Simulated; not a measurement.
**Run report: BaMn2Sb2, geometry relaxation (part 1 of 2)**

BaMn2Sb2 (I4/mmm, 5 atoms in the cell), computed with DFT, PBE, plane waves, PAW, spin-polarised.

Figures and captions count atoms from 1; the log counts them from 0 in places.

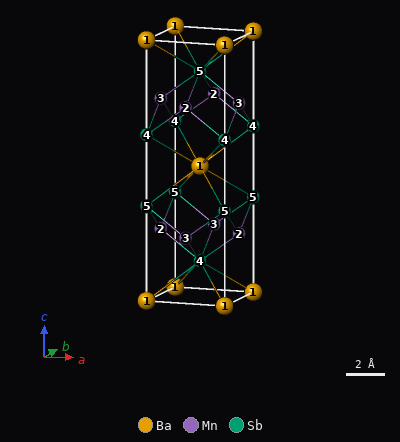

Figure 1. The input geometry (ball-and-stick view of the cell 2 times as large as that of the calculation, set on its symmetry axes, seen slightly off an axis; atoms are numbered from 1 in the order of the input).

Input file:
```yaml
crystal:
  lattice:
    - [-2.1927955422, 2.1927955422, 6.9826644679]
    - [2.1927955422, -2.1927955422, 6.9826644679]
    - [2.1927955422, 2.1927955422, -6.9826644679]
  atoms:
    - { symbol: Ba, position: [0.0, 0.0, 0.0] }
    - { symbol: Mn, position: [0.75, 0.25, 0.5], spin: 4.05 }
    - { symbol: Mn, position: [0.25, 0.75, 0.5], spin: -4.05 }
    - { symbol: Sb, position: [0.6362265143, 0.6362265143, 0.0] }
    - { symbol: Sb, position: [0.3637734857, 0.3637734857, 0.0] }
basis:
  ecutwfc: 300
  ecutrho_ratio: 4
kpoints:
  mp_grid: { grid: [6, 6, 6] }
hamiltonian:
  xc: pbe
scf:
  occupations: { method: gaussian, width: 0.05 }
output:
  forces: true
  stress: true
  eigenvalues: true
  populations: true
magnetization:
  spin_polarized: true
relax:
  f_tol: 0.01
  max_steps: 40
  cell: { stress_tol: 0.1, fix: [volume] }
```

Command:
```bash
dft run input.yaml --threads 1 --pin off --max-ram 2560MiB --backend cpu --events-out ev --progress --plain --runs-dir out
```

Log:
```
Warning: basis.ecutwfc = 300 eV is below the records' recommended 420 eV, and the density's cutoff is lower with it unless basis.ecutrho_ratio is high enough to keep the records' density cutoff: compare with a run at a higher cutoff
Warning: basis.ecutrho_ratio = 4 (ecutrho = 1200 eV) is below the records' recommended 1680 eV
basis.fft_grid_basis auto: the FFT boxes are laid along the combinations [[1, 0, 1], [0, 1, 1], [0, 0, 1]] of the cell's own vectors, 4.386, 4.386 and 7.640 Å long. The dense box has 25×25×45 points. Along the cell's own vectors, as sized, it would have 45×45×45, 3.24 times as many. Of the 8 symmetry operations that the crystal satisfies within crystal.symmetry.tolerance (time reversal apart; of a slab, those that keep its plane) the dense box along the cell's own vectors carries 8, and the one as laid loses 6 of those. basis.fft_grid_basis: typed keeps the cell's own vectors: state it where this run's energies or levels are differenced outside the engine with another run's, or held beside a run that keeps those vectors.
Engine: dft, x86_64-unknown-linux-gnu
Pseudopotentials: kind: paw
Pseudopotential: Ba, paw, valence charge 10, recommended cutoff 420 eV (normal), Ba.paw
Pseudopotential: Mn, paw, valence charge 15, recommended cutoff 420 eV (normal), Mn.paw
Pseudopotential: Sb, paw, valence charge 15, recommended cutoff 420 eV (normal), Sb.paw
Functional definition: PBE
  parameter kappa = 0.804
  parameter beta = 0.06672455060314922
  exchange = pbe_x(kappa = kappa, mu = beta*pi^2/3)
  correlation = pbe_c(beta = beta)
Crystal: 5 atoms, lattice volume = 134.300 Å³
Basis set: ecut = 300 eV, 1591 PW (Γ), FFT grids on a1+a3, a2+a3, a3, exchange–correlation on 50×50×90 points (8 copies of the dense FFT grid, shifted against one another)
Bands: 47, of which v1, the nominal top of the filled ones, is band 35 counted from 1 (34 counted from 0)
Symmetry: 8 space group operations
Space group: I-4m2 (ITA 119), of the structure as read, at distance tolerance 5.1e-5 Å
Magnetic group: BNS 139.538 (UNI 1198), of the structure as read, at distance tolerance 5.1e-5 Å
k-points: 30 of 216 (time reversal used)
Non-local potential: Ba, projectors of the file, l = 0: 3, l = 1: 2, l = 2: 2, l = 3: 2
Non-local potential: Mn, projectors of the file, l = 0: 3, l = 1: 2, l = 2: 3, l = 3: 1
Non-local potential: Sb, projectors of the file, l = 0: 2, l = 1: 2, l = 2: 2, l = 3: 2
PAW form: soft (Blöchl's): semilocal exchange-correlation on the pseudo side does not see the compensation charge
PAW one-centre angular grid: Ba, 194 points (default); XC on 64 Gauss nodes
PAW one-centre angular grid: Mn, 590 points (default); XC on 64 Gauss nodes
PAW one-centre angular grid: Sb, 590 points (default); XC on 64 Gauss nodes
Initial density: superposition of atomic densities (chi_scale 0.1, normalization cell, long waves kept (reshape's long-wave potential 0.02 eV rms))
Starting moments: Σ|m| = 8.1 μB on 2 of 5 sites
Starting magnetic order: antiferromagnet; an inversion exchanges its spin sublattices: spin-degenerate at every k-point
Initial wavefunctions: pseudopotential atomic-orbital guess
Functional: x = pbe(κ = 0.804, μ = 0.2195149727645171), c = pbe(β = 0.06672455060314922)
SCF iter   1: F=—  HF=-26717.408524 eV  |F-HF|=—  |Δ(HF+E_count)|=         —  Δρ=1.93e-2 (↑1.93e-2 ↓1.93e-2)  dr2=2.90e0  dr2_m=5.33e-2  M=-0.000 μB ∫|m|=8.344 μB  β_m=0.30  ethr=3.10e-3  ⟨swp⟩=9.1  Hψ=13243  notcnv=0  defer=30
Mixer restart at iter 1: flushing history
preconditioner: auto → Resta (q_TF=auto, 2.448 Å⁻¹)  ε∞=6.2  [insulator: Δε(μ)=0.131 eV  Ē_g=7.985 eV  σ=0.050 eV  W_gap=0.88  n_scr=32 (ndim 8)  ℏωp=18.1 eV  f_vac=0.000  D(μ)=0.48/eV (n_scr^D=0)  ε∞_Penn≈6.2]
spin=Collinear: Resta preconditioning applied to the charge; magnetization (m = ρ↑ − ρ↓) channel mixes plain (no charge-response kernel on spin).
SCF iter   2: F=—  HF=-26717.481095 eV  |F-HF|=—  |Δ(HF+E_count)|=   7.26e-2  Δρ=1.20e-2 (↑1.20e-2 ↓1.20e-2)  dr2=1.27e0  dr2_m=1.20e-2  M=-0.000 μB ∫|m|=8.322 μB  β_m=0.54  ethr=3.10e-3  ⟨swp⟩=2.1  Hψ=3648  notcnv=0  defer=368
SCF iter   3: F=—  HF=-26717.731141 eV  |F-HF|=—  |Δ(HF+E_count)|=   2.50e-1  Δρ=4.73e-3 (↑4.73e-3 ↓4.73e-3)  dr2=1.68e-1  dr2_m=4.71e-3  M=0.000 μB ∫|m|=8.273 μB  β_m=0.66  ethr=1.82e-3  ⟨swp⟩=3.0  Hψ=5044  notcnv=0  defer=368
SCF iter   4: F=—  HF=-26717.781378 eV  |F-HF|=—  |Δ(HF+E_count)|=         —  Δρ=3.78e-3 (↑3.78e-3 ↓3.77e-3)  dr2=2.41e-2  dr2_m=1.29e-2  M=-0.000 μB ∫|m|=8.218 μB  β_m=0.66  ethr=2.40e-4  ⟨swp⟩=3.0  Hψ=4536  notcnv=0  defer=366
Mixer restart at iter 4: flushing history
SCF iter   5: F=—  HF=-26717.777926 eV  |F-HF|=—  |Δ(HF+E_count)|=   3.45e-3  Δρ=1.32e-3 (↑1.32e-3 ↓1.32e-3)  dr2=1.25e-2  dr2_m=6.12e-4  M=0.000 μB ∫|m|=8.231 μB  β_m=0.76  ethr=3.44e-5  ⟨swp⟩=2.1  Hψ=4173  notcnv=0  defer=366
SCF iter   6: F=—  HF=-26717.780076 eV  |F-HF|=—  |Δ(HF+E_count)|=   2.15e-3  Δρ=1.62e-3 (↑1.62e-3 ↓1.61e-3)  dr2=8.78e-3  dr2_m=5.80e-4  M=-0.000 μB ∫|m|=8.239 μB  β_m=0.63  ethr=1.79e-5  ⟨swp⟩=2.0  Hψ=4360  notcnv=0  defer=366
SCF iter   7: F=—  HF=-26717.779160 eV  |F-HF|=—  |Δ(HF+E_count)|=   9.16e-4  Δρ=2.81e-4 (↑2.81e-4 ↓2.81e-4)  dr2=5.10e-4  dr2_m=2.49e-5  M=0.000 μB ∫|m|=8.245 μB  β_m=0.81  ethr=1.25e-5  ⟨swp⟩=2.0  Hψ=4296  notcnv=0  defer=366
SCF iter   8: F=—  HF=-26717.779493 eV  |F-HF|=—  |Δ(HF+E_count)|=   3.34e-4  Δρ=1.15e-4 (↑1.12e-4 ↓1.15e-4)  dr2=6.87e-5  dr2_m=4.22e-7  M=-0.000 μB ∫|m|=8.250 μB  β_m=0.91  ethr=7.28e-7  ⟨swp⟩=2.0  Hψ=3784  notcnv=0  defer=366
SCF iter   9: F=—  HF=-26717.779504 eV  |F-HF|=—  |Δ(HF+E_count)|=   1.07e-5  Δρ=4.12e-5 (↑4.12e-5 ↓3.77e-5)  dr2=9.98e-6  dr2_m=3.69e-8  M=0.000 μB ∫|m|=8.249 μB  β_m=0.95  ethr=9.82e-8  ⟨swp⟩=2.0  Hψ=3366  notcnv=0  defer=366
SCF iter  10: F=—  HF=-26717.779505 eV  |F-HF|=—  |Δ(HF+E_count)|=   7.59e-7  Δρ=2.08e-5 (↑2.08e-5 ↓2.02e-5)  dr2=2.03e-6  dr2_m=5.33e-8  M=-0.000 μB ∫|m|=8.249 μB  β_m=0.75  ethr=1.43e-8  ⟨swp⟩=2.0  Hψ=4710  notcnv=0  defer=366
SCF iter  11: F=—  HF=-26717.779505 eV  |F-HF|=—  |Δ(HF+E_count)|=   1.44e-7  Δρ=9.34e-6 (↑8.63e-6 ↓9.34e-6)  dr2=5.50e-7  dr2_m=4.11e-9  M=0.000 μB ∫|m|=8.249 μB  β_m=0.76  ethr=2.89e-9  ⟨swp⟩=2.0  Hψ=3379  notcnv=0  defer=366
SCF iter  12: F=—  HF=-26717.779505 eV  |F-HF|=—  |Δ(HF+E_count)|=   6.47e-8  Δρ=1.73e-6 (↑1.73e-6 ↓1.51e-6)  dr2=1.20e-8  dr2_m=4.68e-10  M=-0.000 μB ∫|m|=8.249 μB  β_m=0.81  ethr=7.86e-10  ⟨swp⟩=2.0  Hψ=3439  notcnv=0  defer=366
SCF iter  13: F=-26717.779505 eV  HF=-26717.779505 eV  |F-HF|=2.73e-9  |Δ(HF+E_count)|=   2.12e-9  Δρ=7.27e-7 (↑7.02e-7 ↓7.27e-7)  dr2=3.44e-9  dr2_m=1.07e-10  M=-0.000 μB ∫|m|=8.249 μB  ethr=1.71e-11  ⟨swp⟩=9.9  Hψ=13235  notcnv=0
SCF 1 converged in 13 iterations: F = -26717.779505 eV  dr2 = 3.44e-9
  greatest PAW one-centre occupation: 1.003 electrons in one spin orbital (limit 2), on the Mn atom at site 2 (counted from 0), in its partial waves of l = 1
relax step   1: F+E_penalty+E_count = -26717.77950482 eV  Δ(F+E_penalty+E_count) = +0.000e0 eV  max|allowed force component| = 1.875e-2 eV/Å  Δτ_max = 0.0000 Å  P = +0.496 GPa  Ω = 134.300 Å³  fix = [volume]  reactions: volume +0.496 GPa  (13 SCF iters, dr2 threshold 1.00e-7 eV, accepted)
Basis set: ecut = 300 eV, 1583 PW (Γ), FFT grids on a1+a3, a2+a3, a3, exchange–correlation on 50×50×90 points (8 copies of the dense FFT grid, shifted against one another)
Initial density: handed on by an earlier stage of this run
Starting moments: Σ|m| = 8.1 μB on 2 of 5 sites; this step starts from the density that it was given
Initial wavefunctions: those handed on with the density
iter 1 solved again at ethr=4.33e-7 eV; its pass at ethr=3.10e-3 eV (dr2=3.03e-4 eV) is discarded
SCF iter   1: F=—  HF=-26717.779662 eV  |F-HF|=—  |Δ(HF+E_count)|=         —  Δρ=3.05e-4 (↑3.05e-4 ↓3.05e-4)  dr2=2.99e-4  dr2_m=6.61e-5  M=0.000 μB ∫|m|=8.240 μB  β_m=0.65  ethr=4.33e-7  ⟨swp⟩=2.4  Hψ=13217  notcnv=0
preconditioner: auto → Resta (q_TF=auto, 2.448 Å⁻¹)  ε∞=6.0  [insulator: Δε(μ)=0.150 eV  Ē_g=8.095 eV  σ=0.050 eV  W_gap=0.96  n_scr=32 (ndim 8)  ℏωp=18.1 eV  f_vac=0.000  D(μ)=0.04/eV (n_scr^D=0)  ε∞_Penn≈6.0]
spin=Collinear: Resta preconditioning applied to the charge; magnetization (m = ρ↑ − ρ↓) channel mixes plain (no charge-response kernel on spin).
SCF iter   2: F=—  HF=-26717.779575 eV  |F-HF|=—  |Δ(HF+E_count)|=   8.65e-5  Δρ=1.15e-4 (↑1.15e-4 ↓1.15e-4)  dr2=4.33e-5  dr2_m=3.92e-6  M=-0.000 μB ∫|m|=8.239 μB  β_m=0.49  ethr=4.28e-7  ⟨swp⟩=3.0  Hψ=4908  notcnv=0
SCF iter   3: F=—  HF=-26717.779592 eV  |F-HF|=—  |Δ(HF+E_count)|=   1.64e-5  Δρ=8.85e-5 (↑8.85e-5 ↓8.85e-5)  dr2=1.01e-5  dr2_m=7.62e-6  M=-0.000 μB ∫|m|=8.238 μB  β_m=0.63  ethr=6.19e-8  ⟨swp⟩=2.0  Hψ=4798  notcnv=0
SCF iter   4: F=—  HF=-26717.779603 eV  |F-HF|=—  |Δ(HF+E_count)|=   1.14e-5  Δρ=3.85e-5 (↑3.85e-5 ↓3.85e-5)  dr2=6.47e-6  dr2_m=1.35e-6  M=-0.000 μB ∫|m|=8.236 μB  β_m=0.81  ethr=1.44e-8  ⟨swp⟩=2.0  Hψ=3600  notcnv=0
SCF iter   5: F=—  HF=-26717.779608 eV  |F-HF|=—  |Δ(HF+E_count)|=   4.75e-6  Δρ=1.43e-5 (↑1.43e-5 ↓1.43e-5)  dr2=4.09e-7  dr2_m=1.79e-7  M=-0.000 μB ∫|m|=8.235 μB  β_m=0.83  ethr=9.25e-9  ⟨swp⟩=2.0  Hψ=3602  notcnv=0
SCF iter   6: F=—  HF=-26717.779607 eV  |F-HF|=—  |Δ(HF+E_count)|=   3.23e-7  Δρ=5.69e-6 (↑5.68e-6 ↓5.69e-6)  dr2=1.67e-7  dr2_m=9.47e-10  M=-0.000 μB ∫|m|=8.234 μB  β_m=0.91  ethr=5.85e-10  ⟨swp⟩=2.0  Hψ=4442  notcnv=0
SCF iter   7: F=—  HF=-26717.779608 eV  |F-HF|=—  |Δ(HF+E_count)|=   1.63e-7  Δρ=1.48e-6 (↑1.48e-6 ↓1.48e-6)  dr2=1.44e-8  dr2_m=2.28e-10  M=-0.000 μB ∫|m|=8.235 μB  β_m=0.96  ethr=2.39e-10  ⟨swp⟩=2.0  Hψ=3492  notcnv=0
SCF iter   8: F=-26717.779608 eV  HF=-26717.779608 eV  |F-HF|=6.18e-11  |Δ(HF+E_count)|=   1.52e-8  Δρ=2.54e-7 (↑2.54e-7 ↓2.44e-7)  dr2=2.75e-10  dr2_m=2.40e-11  M=-0.000 μB ∫|m|=8.235 μB  ethr=2.06e-11  ⟨swp⟩=2.2  Hψ=9632  notcnv=0
SCF 2 converged in 8 iterations: F = -26717.779608 eV  dr2 = 2.75e-10
relax step   2: F+E_penalty+E_count = -26717.77960752 eV  Δ(F+E_penalty+E_count) = -1.027e-4 eV  max|allowed force component| = 2.190e-2 eV/Å  Δτ_max = 0.0055 Å  P = +0.552 GPa  Ω = 134.300 Å³  energy of the carried Pulay correction = -6.727e-15 eV  fix = [volume]  reactions: volume +0.552 GPa  (8 SCF iters, dr2 threshold 6.41e-8 eV, accepted)
iter 1 solved again at ethr=8.58e-8 eV; its pass at ethr=3.10e-3 eV (dr2=6.01e-5 eV) is discarded
SCF iter   1: F=—  HF=-26717.779767 eV  |F-HF|=—  |Δ(HF+E_count)|=         —  Δρ=1.46e-4 (↑1.46e-4 ↓1.46e-4)  dr2=6.05e-5  dr2_m=1.58e-5  M=-0.000 μB ∫|m|=8.239 μB  β_m=0.65  ethr=8.58e-8  ⟨swp⟩=2.9  Hψ=12690  notcnv=0
preconditioner: auto → Resta (q_TF=auto, 2.448 Å⁻¹)  ε∞=6.0  [insulator: Δε(μ)=0.147 eV  Ē_g=8.092 eV  σ=0.050 eV  W_gap=0.96  n_scr=32 (ndim 8)  ℏωp=18.1 eV  f_vac=0.000  D(μ)=0.04/eV (n_scr^D=0)  ε∞_Penn≈6.0]
spin=Collinear: Resta preconditioning applied to the charge; magnetization (m = ρ↑ − ρ↓) channel mixes plain (no charge-response kernel on spin).
SCF iter   2: F=—  HF=-26717.779742 eV  |F-HF|=—  |Δ(HF+E_count)|=   2.53e-5  Δρ=5.49e-5 (↑5.49e-5 ↓5.49e-5)  dr2=9.90e-6  dr2_m=9.09e-7  M=-0.000 μB ∫|m|=8.240 μB  β_m=0.49  ethr=8.58e-8  ⟨swp⟩=3.0  Hψ=4936  notcnv=0
SCF iter   3: F=—  HF=-26717.779746 eV  |F-HF|=—  |Δ(HF+E_count)|=   4.52e-6  Δρ=4.40e-5 (↑4.40e-5 ↓4.40e-5)  dr2=2.32e-6  dr2_m=1.94e-6  M=0.000 μB ∫|m|=8.240 μB  β_m=0.65  ethr=1.41e-8  ⟨swp⟩=2.0  Hψ=4798  notcnv=0
SCF iter   4: F=—  HF=-26717.779749 eV  |F-HF|=—  |Δ(HF+E_count)|=   3.09e-6  Δρ=1.99e-5 (↑1.99e-5 ↓1.99e-5)  dr2=1.60e-6  dr2_m=3.72e-7  M=-0.000 μB ∫|m|=8.241 μB  β_m=0.83  ethr=3.31e-9  ⟨swp⟩=2.0  Hψ=3600  notcnv=0
SCF iter   5: F=—  HF=-26717.779750 eV  |F-HF|=—  |Δ(HF+E_count)|=   1.27e-6  Δρ=6.46e-6 (↑6.46e-6 ↓6.45e-6)  dr2=7.89e-8  dr2_m=3.46e-8  M=0.000 μB ∫|m|=8.242 μB  β_m=0.83  ethr=2.28e-9  ⟨swp⟩=2.0  Hψ=3604  notcnv=0
SCF iter   6: F=—  HF=-26717.779750 eV  |F-HF|=—  |Δ(HF+E_count)|=   7.12e-8  Δρ=2.77e-6 (↑2.77e-6 ↓2.77e-6)  dr2=4.18e-8  dr2_m=1.65e-10  M=-0.000 μB ∫|m|=8.242 μB  β_m=0.91  ethr=1.13e-10  ⟨swp⟩=2.0  Hψ=4440  notcnv=0
SCF iter   7: F=—  HF=-26717.779750 eV  |F-HF|=—  |Δ(HF+E_count)|=   4.27e-8  Δρ=5.97e-7 (↑5.97e-7 ↓5.93e-7)  dr2=2.29e-9  dr2_m=3.17e-11  M=0.000 μB ∫|m|=8.242 μB  β_m=0.96  ethr=5.98e-11  ⟨swp⟩=2.0  Hψ=3730  notcnv=0
SCF iter   8: F=-26717.779750 eV  HF=-26717.779750 eV  |F-HF|=5.28e-10  |Δ(HF+E_count)|=   3.40e-9  Δρ=3.30e-7 (↑3.30e-7 ↓3.04e-7)  dr2=6.30e-10  dr2_m=5.51e-11  M=0.000 μB ∫|m|=8.242 μB  ethr=3.27e-12  ⟨swp⟩=1.6  Hψ=8021  notcnv=0
SCF 3 converged in 8 iterations: F = -26717.779750 eV  dr2 = 6.30e-10
  greatest PAW one-centre occupation: 1.003 electrons in one spin orbital (limit 2), on the Mn atom at site 1 (counted from 0), in its partial waves of l = 1
relax step   3: F+E_penalty+E_count = -26717.77975035 eV  Δ(F+E_penalty+E_count) = -1.428e-4 eV  max|allowed force component| = 5.733e-4 eV/Å  Δτ_max = 0.0028 Å  P = +0.525 GPa  Ω = 134.300 Å³  fix = [volume]  reactions: volume +0.525 GPa  (8 SCF iters, dr2 threshold 3.00e-8 eV, accepted)
Initial wavefunctions: pseudopotential atomic-orbital guess (no wavefunctions were taken with the density)
iter 1 solved again at ethr=7.31e-6 eV; its pass at ethr=3.10e-3 eV (dr2=5.12e-3 eV) is discarded
```

Run time: the run behind this (5 atoms in its input) took 82 s of wall time on one thread of AMD EPYC 7B13 (Zen 3), with a peak memory of 0.55 GiB. The host was shared with other jobs. The program was a development build.
